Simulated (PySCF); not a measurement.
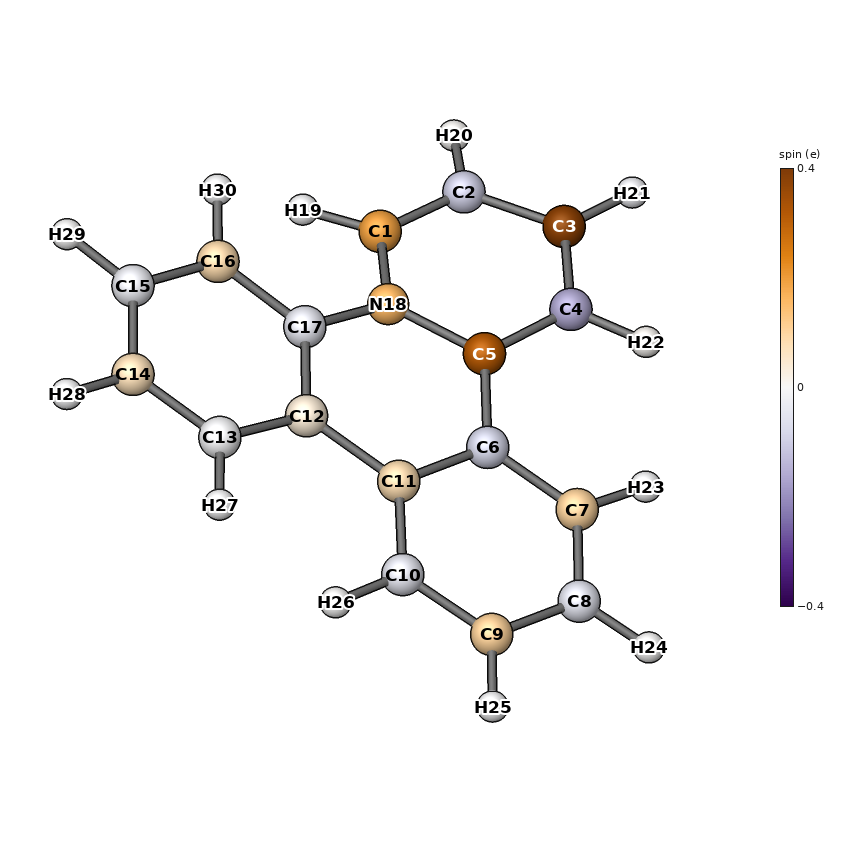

Atoms are coloured by their Mulliken spin populations. The species is neutral and a spin doublet. Computed geometry: GFN2-xTB optimisation. No frequency run is at hand to confirm it as a minimum. Properties computed with B3LYP/6-31G*, gas phase (PySCF 2.14.0).

Question: Which atom carries the largest spin population?

Answer: C3 (0.38 e).

Question: Which atom has the lowest spin population?

Answer: C4 (−0.16 e); a negative value comes from spin polarisation.

Give the Mulliken spin populations atom by atom.

```
atom  value (e)
  C1       0.19
  C2      −0.09
  C3       0.38
  C4      −0.16
  C5       0.31
  C6      −0.08
  C7       0.10
  C8      −0.05
  C9       0.10
 C10      −0.04
 C11       0.08
 C12       0.04
 C13      −0.01
 C14       0.07
 C15      −0.03
 C16       0.09
 C17      −0.04
 N18       0.16
 H19       0.00
 H20       0.00
 H21      −0.02
 H22       0.01
 H23       0.00
 H24       0.00
 H25      −0.01
 H26       0.00
 H27       0.00
 H28       0.00
 H29       0.00
 H30       0.00
```

Mulliken values depend strongly on the basis set.

Cost: the PySCF run behind this (30 atoms in its input) needed 3.9 min on one thread of Intel Xeon Platinum 8488C, with a peak memory of 0.59 GiB. The host was shared, so the time is rough.
